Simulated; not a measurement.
# Diamond(111) ending in OH, face by face

A diamond(111) slab of 6 atomic planes whose upper face ends in OH on 25 % of the surface atoms and hydrogen on the rest, and whose lower face ends in hydrogen (a = 2.522 Å in the plane for the 1 × 1 cell; the run's own cell, to which the k-points belong, is 2 × 2). Each panel weighs the states by their share in the outer region on that side and the vacuum beyond, unfolded onto the zone of the 1 × 1 surface cell. Calculated with the PBE functional (a plane-wave cutoff of 420 eV and 6 × 6 × 1 k-points). Zero is the highest filled state on the path.

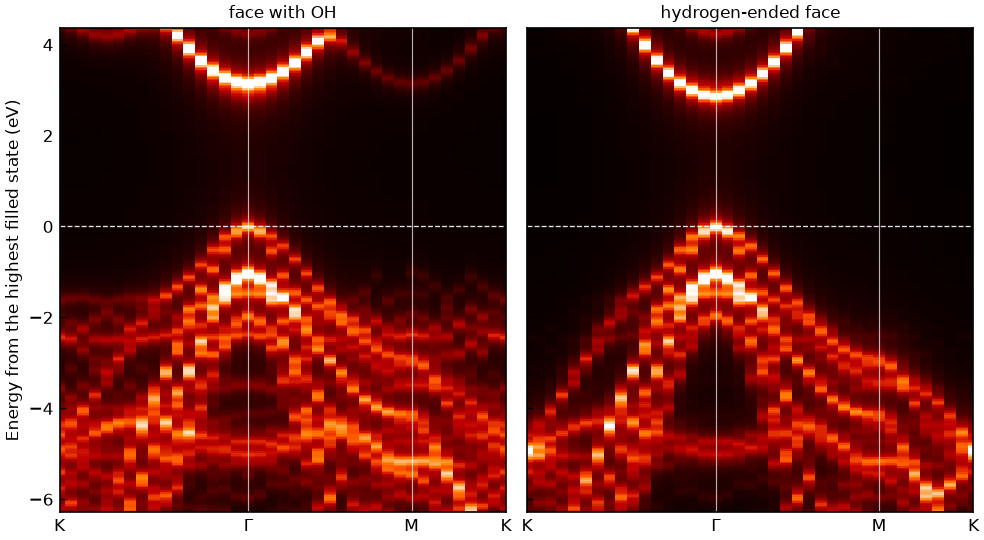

Some levels keep to one side. These, for example, have over 60 % of the weight in the outer layers of one face and under 10 % in those of the other:

| held by | point | energy (eV) | share there (%) | share at the other face (%) |
| --- | --- | --- | --- | --- |
| face with OH | K | −2.43 | 88 | 1 |
| face with OH | Γ | 3.14 | 87 | 5 |
| face with OH | Γ | −2.38 | 65 | 2 |
| hydrogen-ended face | Γ | 2.87 | 82 | 5 |
| hydrogen-ended face | K | −4.95 | 68 | 5 |

For comparison, half of the levels shown have more than 29 % of their weight in the outer layers with OH and more than 33 % in those of the other face. In so thin a slab bulk bands appear as separate lines too, which reach both faces. Empty levels, the lowest ones included, can lie mostly in the vacuum beyond the atoms, which counts to the nearer face. For this picture levels are drawn 200 meV wide (full width at half height); bright means much weight. Each panel has its own colour scale. Spin–orbit coupling is left out.

The run (SCF, states at listed k-points and DOS, PBE, H8C24O, 33 atoms, k-mesh 6×6×1, cutoff 420 eV) took 96 s on 4 threads of Arm Neoverse V2, shared host.
